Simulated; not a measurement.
# Calculations on C₃H₁₀AlCl

Part 1: Relaxation

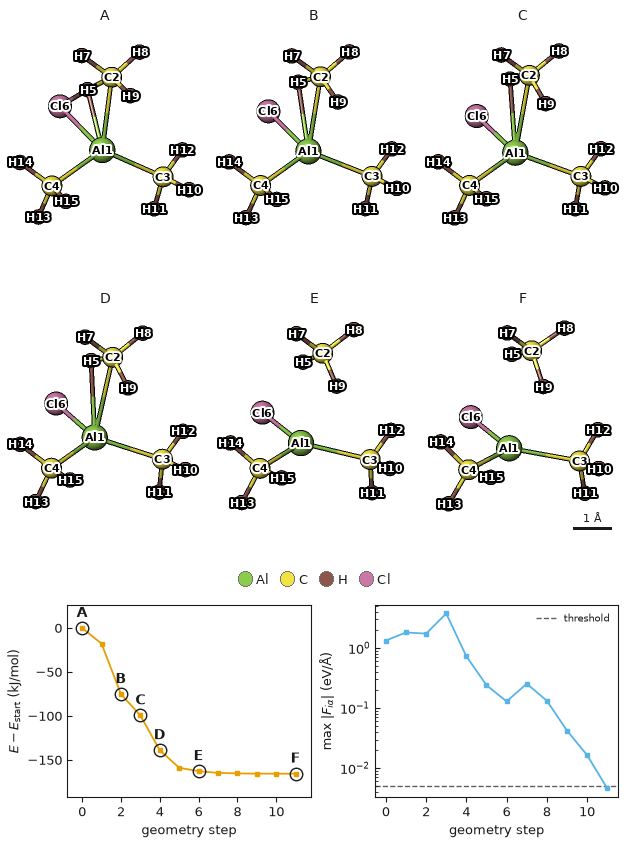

Frames of a relaxation of C$_{3}$H$_{10}$AlCl (started from a transition state, displaced along its imaginary mode), marked on the history of the run. Style: ball-and-stick. Shown at a tilt.

Theory: RKS PBE0-D4/def2-TZVP. (force threshold 0.005 eV/Å; at most 200 steps)

**Describe the path.**

Cl6 moves most after the best rigid fit: 0.89 Å. By element the largest moves are Cl 0.89 Å, Al 0.76 Å, H 0.64 Å, C 0.29 Å. Near-neighbour distances that change, for instance: H5–Cl6 1.545 → 2.910 Å, Al1–C2 2.102 → 3.038 Å, Al1–H5 1.748 → 2.573 Å, Al1–H9 2.282 → 2.615 Å. Bonds break, among them: Al1–C2 (2.10 → 3.04 Å), Al1–H5 (1.75 → 2.57 Å), H5–Cl6 (1.54 → 2.91 Å). Among the angles between lasting bonds that change: C3–Al1–Cl6 107.0° → 116.3°, H7–C2–H9 104.4° → 108.6°, H8–C2–H9 104.7° → 108.6°. After 11 geometry steps the energy has fallen by 165.5 kJ/mol. The largest force component goes from 1.3 to 0.0046 eV/Å. Cost: 35 s on 8 threads of Arm Neoverse V1, with other jobs on the host. From step 0 to 2: H5 moves most (0.26 Å), energy −75.1 kJ/mol. From step 2 to 3: H5 moves most (0.19 Å), energy −24.2 kJ/mol. From step 3 to 4: Cl6 moves most (0.19 Å), energy −39.5 kJ/mol. From step 4 to 6: Cl6 moves most (0.29 Å), energy −23.8 kJ/mol. From step 6 to 11: H5 moves most (0.21 Å), energy −2.84 kJ/mol.

| step | E − E(0), kJ/mol | largest force component, eV/Å |
| --- | --- | --- |
| 0 | 0.00 | 1.3362 |
| 1 | -17.70 | 1.8237 |
| 2 | -75.12 | 1.7403 |
| 3 | -99.35 | 3.7718 |
| 4 | -138.89 | 0.7321 |
| 5 | -158.86 | 0.2411 |
| 6 | -162.69 | 0.1295 |
| 7 | -164.70 | 0.2546 |
| 8 | -165.20 | 0.1331 |
| 9 | -165.51 | 0.0423 |
| 10 | -165.53 | 0.0165 |
| 11 | -165.53 | 0.0046 |

Part 2: Relaxation

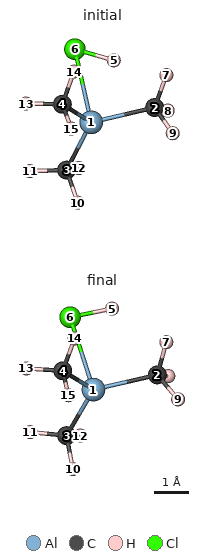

The structure of C3H10AlCl (started from a transition state, displaced along its imaginary mode) before (top) and after (bottom) a relaxation, at one scale.

The picture is a ball-and-stick view, seen from a free direction.

Computed with RKS PBE0-D4/def2-TZVP.

Input file:
```yaml
crystal:
  periodic: [false, false, false]
  atoms:
    - {symbol: Al, position_ang: [-0.147406, -0.053932, -0.090852]}
    - {symbol: C, position_ang: [1.378620, -0.600389, 1.013942]}
    - {symbol: C, position_ang: [0.020713, -0.298747, -2.031936]}
    - {symbol: C, position_ang: [-1.896310, 0.121548, 0.785878]}
    - {symbol: H, position_ang: [1.357181, 1.486456, 0.755752]}
    - {symbol: Cl, position_ang: [0.811869, 2.464273, 0.203945]}
    - {symbol: H, position_ang: [1.429811, -0.206862, 2.042643]}
    - {symbol: H, position_ang: [2.377135, -0.455775, 0.563407]}
    - {symbol: H, position_ang: [1.257275, -1.699883, 1.129239]}
    - {symbol: H, position_ang: [-0.120851, -1.367297, -2.265390]}
    - {symbol: H, position_ang: [-0.718760, 0.256760, -2.619559]}
    - {symbol: H, position_ang: [1.018011, -0.026174, -2.398492]}
    - {symbol: H, position_ang: [-2.617107, 0.718233, 0.224653]}
    - {symbol: H, position_ang: [-1.817247, 0.540551, 1.791805]}
    - {symbol: H, position_ang: [-2.332934, -0.878663, 0.895065]}
basis:
  gaussian: {orbitals: def2-TZVP}
hamiltonian: {xc: pbe0, dispersion: d4}
relax: {f_tol: 0.005, max_steps: 200}
```

Launched with:
```bash
dft run in.yaml --threads 8 --pin off --events-out ev --progress --plain --max-ram 19148MiB
```

### Describe what moved and what it gained.

The atom that moves furthest after the best rigid fit is H5 (0.64 Å). Largest moves by element: H 0.64 Å, Cl 0.18 Å, C 0.12 Å, Al 0.11 Å. Some distances before and after: H5–Cl6 1.248 → 1.284 Å, Al1–Cl6 2.711 → 2.739 Å, C2–H9 1.112 → 1.097 Å, Al1–C2 1.962 → 1.973 Å. Bond angles that change, for instance: Al1–Cl6–H5 58.3° → 88.1°, Al1–C2–H9 104.4° → 110.1°, C2–Al1–Cl6 85.5° → 90.4°. After 12 accepted moves (14 points after the start) the energy has fallen by 2.85 kcal/mol. Largest force component: 1.4 eV/Å at the start, 0.0015 eV/Å at the end. The line search rejected the trial steps at points 4, 6 of the run, counted from 0.

Part 3: Reaction

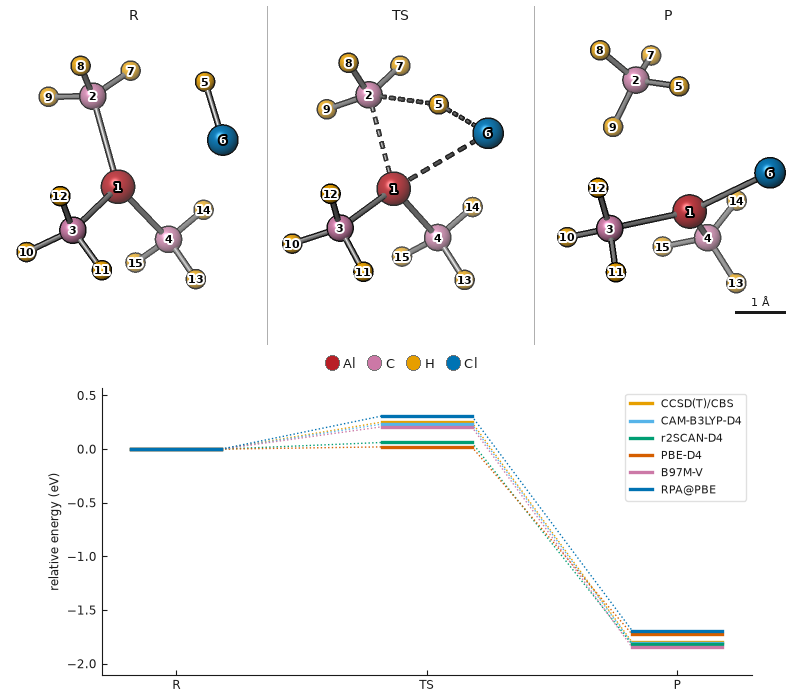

A reaction step of C₃H₁₀AlCl, with its energy diagram. The picture is a ball-and-stick view, seen from a free direction. Dashed sticks mark bonds that form or break.

Stationary points at PBE0-D4/def2-TZVP, single-point energies with CCSD(T)/CBS, CAM-B3LYP-D4, r2SCAN-D4, PBE-D4, B97M-V, RPA@PBE (def2-TZVPP where no basis is named). The energies are electronic, without zero-point or thermal terms, and both ends are the relaxed geometries reached downhill from the saddle, with any fragments still in contact. CCSD(T)/CBS stands for a frozen-core estimate: MP2 correlation extrapolated from def2-TZVPP and def2-QZVPP, CCSD(T) minus MP2 from the smaller set.

What happens, and what does it cost?

Answer. Counted by bonded pieces, R holds C₃H₉Al + HCl and P holds CH₄ + C₂H₆AlCl. From R over the saddle to P, bonds form: Al1–Cl6 (2.74 → 2.56 → 2.12 Å), C2–H5 (2.80 → 1.74 → 1.09 Å). Bonds break: Al1–C2 (1.97 → 2.03 → 3.04 Å), H5–Cl6 (1.28 → 1.38 → 2.91 Å). The saddle has one imaginary mode, 350i cm⁻¹. The end P keeps a soft imaginary mode of 55i cm⁻¹, so it isn't quite a minimum. With CCSD(T)/CBS the barrier is 0.25 eV from R and 2.05 eV from P, and P lies 1.80 eV below R. By Pauling bond orders of the changing bonds the saddle lies closer to R, the higher end, as Hammond's postulate suggests.

| level | barrier from R (eV) | barrier from P (eV) | P less R (eV) |
| --- | --- | --- | --- |
| CCSD(T)/CBS | 0.25 | 2.05 | −1.80 |
| CAM-B3LYP-D4 | 0.23 | 2.04 | −1.81 |
| r2SCAN-D4 | 0.06 | 1.88 | −1.82 |
| PBE-D4 | 0.02 | 1.75 | −1.73 |
| B97M-V | 0.21 | 2.05 | −1.85 |
| RPA@PBE | 0.31 | 2.00 | −1.69 |

Against CCSD(T)/CBS, CAM-B3LYP-D4 comes closest on the barrier from R (−0.02 eV) and PBE-D4 misses most (−0.23 eV).

Part 4: Reaction

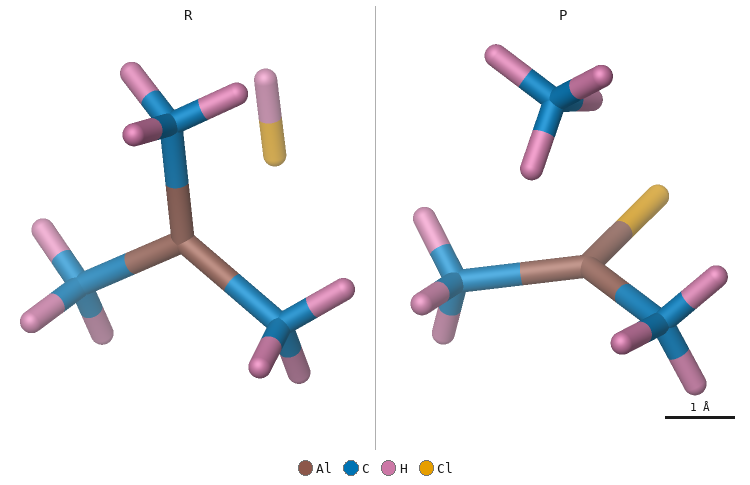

Reactant (R) and product (P) of one elementary step of C$_{3}$H$_{10}$AlCl. A stick model, seen at a tilt.

Stationary points at PBE0-D4/def2-TZVP, single-point energies with PBE-QIDH (def2-TZVPP where no basis is named). The energies are electronic, without zero-point or thermal terms, and both ends are the relaxed geometries reached downhill from the saddle, with any fragments still in contact.

**Predict the saddle point between them and the barrier.**

Counted by bonded pieces, R holds C₃H₉Al + HCl and P holds CH₄ + C₂H₆AlCl. From R over the saddle to P, bonds form: Al–Cl (2.74 → 2.56 → 2.12 Å), C–H (2.80 → 1.74 → 1.09 Å). Bonds break: Al–C (1.97 → 2.03 → 3.04 Å), Cl–H (1.28 → 1.38 → 2.91 Å). The saddle has one imaginary mode, 350i cm⁻¹. The end P keeps a soft imaginary mode of 55i cm⁻¹, so it isn't quite a minimum. With PBE-QIDH the barrier is 4.3 kcal/mol from R and 45.9 kcal/mol from P, and P lies 41.7 kcal/mol below R. By Pauling bond orders of the changing bonds the saddle lies closer to R, the higher end, as Hammond's postulate suggests.

The saddle point in the same view, with dashed sticks for the bonds that form or break:

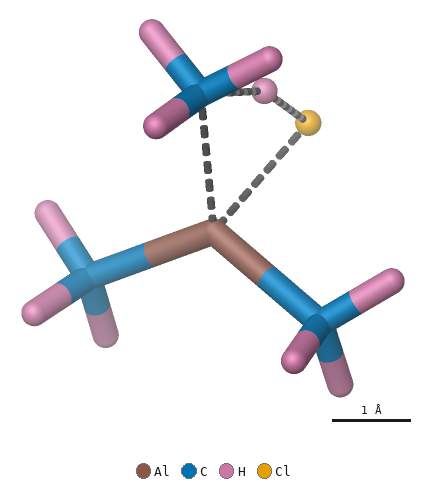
